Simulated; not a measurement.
```sh
dft run in.yaml --threads 2 --pin off --events-out ev --progress --plain --max-ram 4352MiB
```

```yaml
crystal:
  periodic: [false, false, false]
  atoms:
    - {symbol: C, position_ang: [-0.481324, -0.286693, 0.187217]}
    - {symbol: Al, position_ang: [1.309269, -0.284646, -0.353124]}
    - {symbol: Na, position_ang: [-0.345895, -1.276085, 2.309855]}
    - {symbol: H, position_ang: [-0.978294, 0.636141, 0.501714]}
    - {symbol: H, position_ang: [1.962830, -1.566545, -1.061492]}
    - {symbol: H, position_ang: [-1.200279, -0.991931, -0.240926]}
    - {symbol: H, position_ang: [2.300078, 0.905644, 0.063490]}
basis:
  gaussian: {orbitals: def2-TZVPP}
hamiltonian: {xc: {name: wB97M-V}}
```

Describe the molecule in this file.

Formula CH4AlNa. The point group is Cs. Coordination: 1 C tetrahedral; 1 Al trigonal planar.

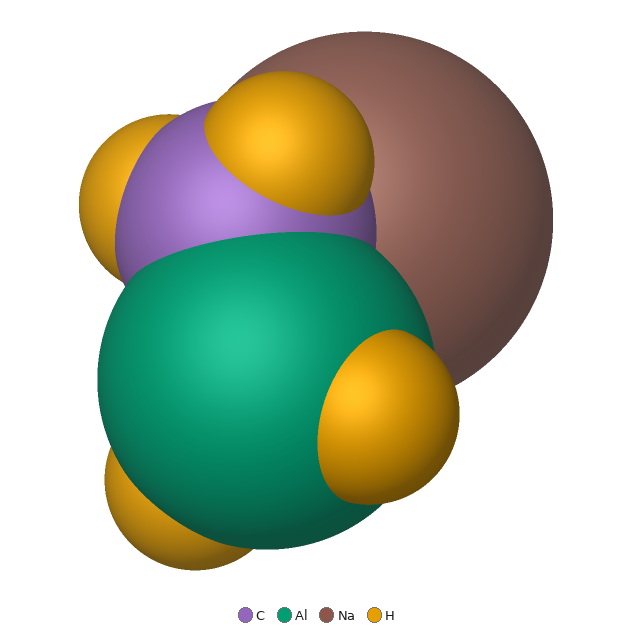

The wB97M-V/def2-TZVPP run behind this (7 atoms in its input) took 10 s on 2 threads of Arm Neoverse V1. The host was shared, and the program was a development build.
